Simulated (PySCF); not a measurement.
**BSi3NH10O2: geometry relaxation**

System: BSi3NH10O2.
Method: PBE0-D3(BJ)/def2-SVP geometry optimisation, gas phase (PySCF 2.14.0).

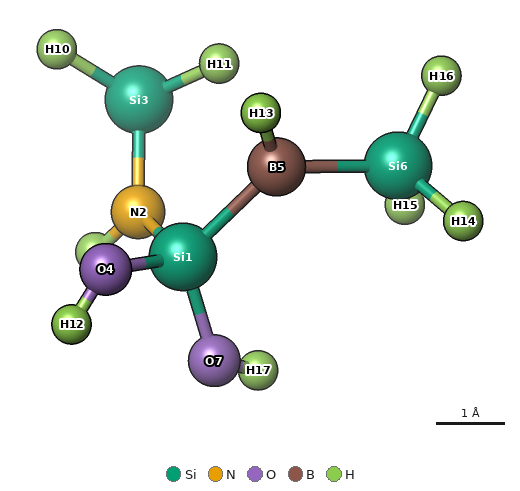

Fig. 1: The input geometry (ball-and-stick view, seen at a tilt; atoms are numbered from 1 in the order of the input). Bond lengths as drawn: B–H 1.16 Å, B–Si 1.96 to 1.98 Å, H–N 1.01 Å, H–O 0.96 Å, H–Si 1.46 to 1.49 Å, N–Si 1.72 to 1.76 Å and O–Si 1.63 to 1.64 Å.

### Summary

- outcome: converged
- total energy: −1103.600377 hartree
- dipole moment: 2.05 D
- point group: C1
- hardware: 1 CPU thread, shared host
- wall time: 6.4 min
- peak memory: 0.82 GiB

### The input
```
{"job": {"xc": "PBE0", "basis": "def2-SVP", "d3": "d3bj", "grid": 2, "kind": "geom", "shake": 0.01}, "charge": 0, "multiplicity": 1}
Si     0.520002    -1.196066     0.035017
N      0.788562    -0.089348     1.382848
Si     1.130515     1.586041     1.248740
O      1.872651    -2.008512    -0.379137
B     -0.115665     0.006074    -1.398854
Si    -1.972228     0.621466    -1.520323
O     -0.489581    -2.350940     0.610998
H      0.981961    -0.509004     2.275778
H      0.561651     2.269310     2.436931
H      2.582830     1.891069     1.187883
H      0.481796     1.974333     0.005067
H      2.063415    -2.811149     0.102564
H      0.618889     0.352868    -2.226727
H     -2.803042    -0.282008    -2.347880
H     -2.713953     0.677889    -0.242240
H     -2.169075     1.962585    -2.110252
H     -1.348241    -2.094806     0.959676
```

The first line tells a small driver script what to run in PySCF; the rest is the geometry in Å.

Launch command:
```bash
OMP_NUM_THREADS=1 python <driver script> task.json out
```

### What the program printed
```
step   0  E = -1103.55829853  max force = 0.023076
step   1  E = -1103.56874965  max force = 0.003968
step   2  E = -1103.57311359  max force = 0.013462
step   3  E = -1103.56680448  max force = 0.044356
step   4  E = -1103.57571668  max force = 0.018647
step   5  E = -1103.57383341  max force = 0.039315
step   6  E = -1103.58038191  max force = 0.013807
step   7  E = -1103.58274609  max force = 0.013932
step   8  E = -1103.58671397  max force = 0.011715
step   9  E = -1103.59155678  max force = 0.012265
step  10  E = -1103.59198671  max force = 0.019769
step  11  E = -1103.59448952  max force = 0.012834
step  12  E = -1103.59491991  max force = 0.007879
step  13  E = -1103.59604672  max force = 0.009128
step  14  E = -1103.59696347  max force = 0.008584
step  15  E = -1103.59808553  max force = 0.003748
step  16  E = -1103.59851423  max force = 0.006419
step  17  E = -1103.59907180  max force = 0.004189
step  18  E = -1103.59936386  max force = 0.004056
step  19  E = -1103.59960821  max force = 0.002890
step  20  E = -1103.59995515  max force = 0.001253
step  21  E = -1103.60010410  max force = 0.001227
step  22  E = -1103.60019785  max force = 0.001869
step  23  E = -1103.60023300  max force = 0.001387
step  24  E = -1103.60027444  max force = 0.001029
step  25  E = -1103.60028874  max force = 0.001457
step  26  E = -1103.60032607  max force = 0.000569
step  27  E = -1103.60035107  max force = 0.000723
step  28  E = -1103.60036418  max force = 0.000687
step  29  E = -1103.60037301  max force = 0.000591
step  30  E = -1103.60037698  max force = 0.000324
optimisation converged
```

### Trajectory as extended XYZ (Å, eV, eV/Å), 6 of the 31 frames kept, from step=0 to step=30
```
17
Properties=species:S:1:pos:R:3:forces:R:3 step=0 energy=-30029.35086
Si    0.5200   -1.1961    0.0350    0.1663   1.1858   1.1866
N     0.7886   -0.0893    1.3828   -0.1911  -0.4210  -0.7342
Si    1.1305    1.5860    1.2487    0.3551  -0.4265   0.7759
O     1.8726   -2.0085   -0.3791    0.5928  -0.2263  -0.5942
B    -0.1157    0.0061   -1.3988   -0.2366  -0.3595   0.5017
Si   -1.9722    0.6215   -1.5203   -0.7755   0.4082   0.0670
O    -0.4896   -2.3509    0.6110   -0.7418  -0.8482   0.0815
H     0.9820   -0.5090    2.2758    0.0884  -0.3357   0.4911
H     0.5616    2.2693    2.4369   -0.1111   0.3400   0.0207
H     2.5828    1.8911    1.1879    0.1881   0.2431  -0.1055
H     0.4818    1.9743    0.0051   -0.3921   0.4107  -0.8743
H     2.0634   -2.8112    0.1026    0.0492  -0.2981   0.1592
H     0.6189    0.3529   -2.2267    0.8365   0.4094  -0.9177
H    -2.8030   -0.2820   -2.3479   -0.0161  -0.4159  -0.3195
H    -2.7140    0.6779   -0.2422   -0.0409  -0.0778   0.4917
H    -2.1691    1.9626   -2.1103    0.1302   0.3582  -0.2132
H    -1.3482   -2.0948    0.9597    0.0984   0.0538  -0.0168
17
Properties=species:S:1:pos:R:3:forces:R:3 step=6 energy=-30029.95178
Si    0.5599   -1.2234    0.1320   -0.0574  -0.1507  -0.3731
N     0.7705   -0.2000    1.5382    0.0663   0.0563   0.0496
Si    0.9469    1.4258    1.0039    0.4346  -0.4141   0.2744
O     1.8991   -2.0877   -0.3289    0.0038   0.0155   0.1525
B     0.1272    0.2392   -1.1712    0.0419   0.7100   0.6433
Si   -1.8191    0.7761   -1.2558   -0.1579  -0.4580  -0.5778
O    -0.5650   -2.4162    0.4515    0.0277   0.0915   0.0095
H     0.9530   -0.5261    2.4797    0.0352   0.0329   0.1493
H     0.2597    2.4325    1.8636   -0.1544   0.0115  -0.1318
H     2.3157    1.9273    0.6908   -0.0194  -0.0136  -0.0518
H     0.1700    1.4222   -0.3520    0.0080   0.2164  -0.1381
H     1.9768   -2.9650    0.0590   -0.0233  -0.0266  -0.0308
H     0.9055    0.6273   -2.0165   -0.1386  -0.1678  -0.0990
H    -2.5500   -0.1341   -2.1990   -0.1149   0.0460   0.0190
H    -2.4909    0.6357    0.0806    0.0584   0.0188   0.0527
H    -2.0450    2.1819   -1.7206   -0.0054   0.0268   0.0438
H    -1.4230   -2.1156    0.7646   -0.0045   0.0051   0.0084
17
Properties=species:S:1:pos:R:3:forces:R:3 step=12 energy=-30030.34738
Si    0.4812   -1.0339    0.1652    0.0709   0.2092   0.2823
N     0.8766   -0.2588    1.6926    0.0910  -0.0328  -0.1025
Si    1.1548    1.3208    1.0769   -0.0986  -0.1118  -0.4051
O     1.6576   -2.0172   -0.4486    0.0192  -0.0244  -0.0237
B     0.2136    0.6963   -0.8577    0.2213  -0.2830   0.2919
Si   -1.7407    0.4875   -1.3186   -0.1255   0.2242   0.1272
O    -0.8307   -2.0462    0.3272    0.0484  -0.1185   0.0036
H     1.1082   -0.6203    2.6113   -0.0284  -0.0439   0.0519
H     0.5609    2.4098    1.9125    0.0340  -0.0200   0.0011
H     2.5053    1.7403    0.6105    0.0074  -0.0216   0.0751
H     0.0517    1.7535   -0.1416   -0.2634   0.1025  -0.2583
H     1.5208   -2.9561   -0.2858   -0.0249  -0.0154  -0.0523
H     0.9365    0.9258   -1.8017    0.0270   0.1036   0.1164
H    -1.9887   -0.6936   -2.1999    0.0595   0.0173  -0.0335
H    -2.5394    0.2585   -0.0601   -0.0301   0.0084  -0.0363
H    -2.3522    1.6898   -1.9695    0.0055   0.0049  -0.0376
H    -1.6241   -1.6564    0.7072   -0.0135   0.0012  -0.0002
17
Properties=species:S:1:pos:R:3:forces:R:3 step=18 energy=-30030.46830
Si    0.4652   -1.0289    0.2873    0.0003   0.0045  -0.1208
N     1.0715   -0.2961    1.7283    0.0560   0.0224   0.0136
Si    1.1466    1.2990    1.0345    0.0802   0.0223   0.2086
O     1.5031   -1.9836   -0.5739    0.0136  -0.0289   0.0849
B     0.2016    0.7286   -0.7134   -0.1448   0.1029   0.0402
Si   -1.6901    0.4539   -1.3671    0.0403   0.0328  -0.0276
O    -0.8429   -2.0311    0.5279   -0.0016   0.0210   0.0024
H     1.3992   -0.6460    2.6224   -0.0166  -0.0194  -0.0147
H     0.4825    2.3231    1.9017    0.0057  -0.0154   0.0061
H     2.4890    1.8317    0.6653   -0.0124  -0.0071  -0.0453
H    -0.1970    1.7852   -0.1591   -0.0253  -0.1151  -0.1399
H     1.2203   -2.8999   -0.6593   -0.0082   0.0074  -0.0269
H     0.9294    0.9736   -1.6467    0.0281  -0.0084  -0.0044
H    -1.7631   -0.7160   -2.2941   -0.0158  -0.0125   0.0156
H    -2.6549    0.2181   -0.2421   -0.0022   0.0077   0.0115
H    -2.1811    1.6580   -2.1090   -0.0057  -0.0102  -0.0066
H    -1.5880   -1.6695    1.0171    0.0082  -0.0040   0.0034
17
Properties=species:S:1:pos:R:3:forces:R:3 step=24 energy=-30030.49308
Si    0.4420   -1.0023    0.3251   -0.0138   0.0463  -0.0102
N     1.2990   -0.3737    1.6744   -0.0394  -0.0201   0.0229
Si    1.1766    1.2776    1.1238   -0.0277  -0.0131  -0.0526
O     1.3332   -2.0006   -0.6374   -0.0065  -0.0134   0.0147
B     0.1697    0.8112   -0.6043    0.0061   0.0344   0.0529
Si   -1.6231    0.3646   -1.4165    0.0362   0.0203  -0.0094
O    -0.9178   -1.8948    0.6786    0.0274   0.0012   0.0153
H     1.7046   -0.7969    2.5011    0.0309   0.0052  -0.0023
H     0.4432    2.1568    2.0867   -0.0056  -0.0088  -0.0074
H     2.4513    1.9594    0.7579   -0.0015  -0.0050  -0.0069
H    -0.3717    1.8329   -0.1675    0.0095  -0.0378  -0.0024
H     0.8288   -2.6822   -1.0926    0.0059   0.0088  -0.0111
H     0.9296    1.0414   -1.5194    0.0043  -0.0130  -0.0034
H    -1.6035   -0.9359   -2.1568    0.0022  -0.0031   0.0044
H    -2.7128    0.3022   -0.3908   -0.0058  -0.0076   0.0054
H    -1.9856    1.4322   -2.3992   -0.0176  -0.0015   0.0055
H    -1.5722   -1.4918    1.2567   -0.0046   0.0071  -0.0154
17
Properties=species:S:1:pos:R:3:forces:R:3 step=30 energy=-30030.49587
Si    0.4540   -0.9932    0.3591    0.0025  -0.0167   0.0009
N     1.3084   -0.3310    1.6922   -0.0108   0.0042   0.0026
Si    1.1631    1.3064    1.1073   -0.0004   0.0027   0.0059
O     1.3738   -1.9914   -0.5761    0.0012   0.0059  -0.0025
B     0.1508    0.8004   -0.5997   -0.0019   0.0035   0.0000
Si   -1.6259    0.3089   -1.4127   -0.0004  -0.0009  -0.0003
O    -0.8910   -1.9003    0.7237   -0.0022   0.0053  -0.0073
H     1.7481   -0.7350    2.5111    0.0061   0.0022  -0.0020
H     0.4221    2.1965    2.0532    0.0016   0.0010   0.0020
H     2.4283    1.9930    0.7183   -0.0014   0.0031  -0.0015
H    -0.4139    1.8152   -0.1839    0.0058  -0.0052  -0.0017
H     0.8815   -2.6081   -1.1269    0.0001  -0.0021   0.0021
H     0.9075    1.0227   -1.5198   -0.0042   0.0020  -0.0028
H    -1.5652   -0.9874   -2.1590   -0.0013  -0.0024   0.0014
H    -2.7113    0.2002   -0.3848    0.0000  -0.0017   0.0001
H    -2.0365    1.3682   -2.3850    0.0014  -0.0017  -0.0017
H    -1.6024   -1.4652    1.2029    0.0039   0.0007   0.0048
```

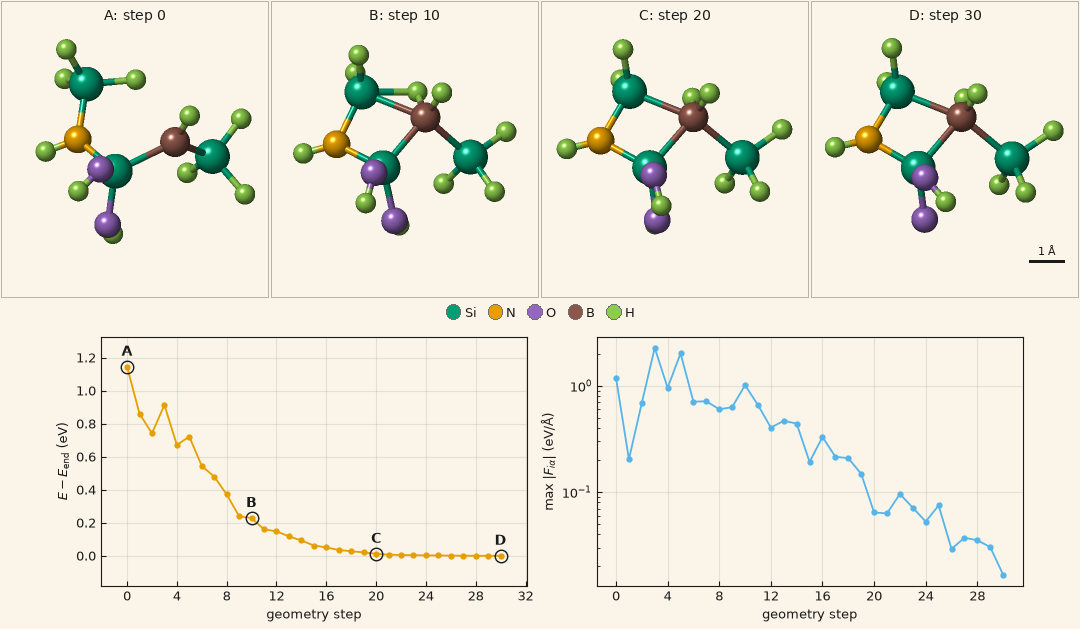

Fig. 2: Frames of the relaxation (ball-and-stick view, seen at a tilt) above the curves, on which the letters mark them (steps are counted from 0).

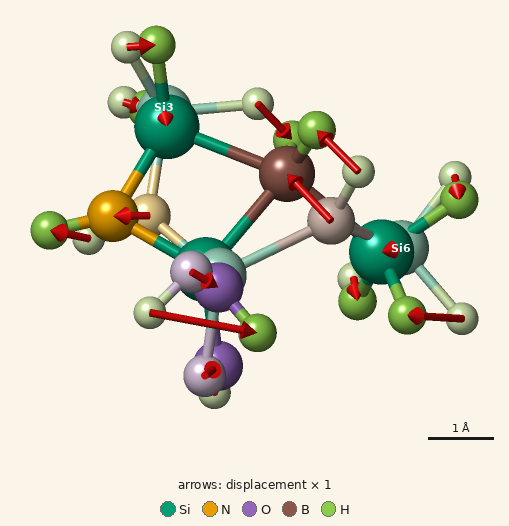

Fig. 3: Start (faint) and end (solid) with the displacements as red arrows, at true length (ball-and-stick view, seen at a tilt). The two geometries are laid on each other by the best rigid fit. The largest move after the best rigid fit is that of H12, 1.74 Å. Largest moves by element: H 1.74 Å, B 1.17 Å, N 0.65 Å, O 0.63 Å, Si 0.47 Å. Among the contacts that change: Si3–B5 3.326 → 2.048 Å, B5–H11 2.490 → 1.234 Å, Si3–H11 1.455 → 2.101 Å, Si1–B5 1.976 → 2.056 Å. New bonds form: B5–H11 (2.49 → 1.23 Å), Si3–B5 (3.33 → 2.05 Å). Bonds break: Si3–H11 (1.46 → 2.10 Å). Among the angles that change: Si1–N2–Si3 125.7° → 93.5°, Si1–B5–Si6 122.7° → 96.1°, Si1–N2–H8 116.5° → 133.6°. Over 30 geometry steps the energy falls by 1.145 eV. The largest force component goes from 1.2 to 0.017 eV/Å. (Atoms are counted from 1 in the order of the input.)

Hardware: one thread of Intel Xeon 6975P-C. The machine was shared with other jobs.
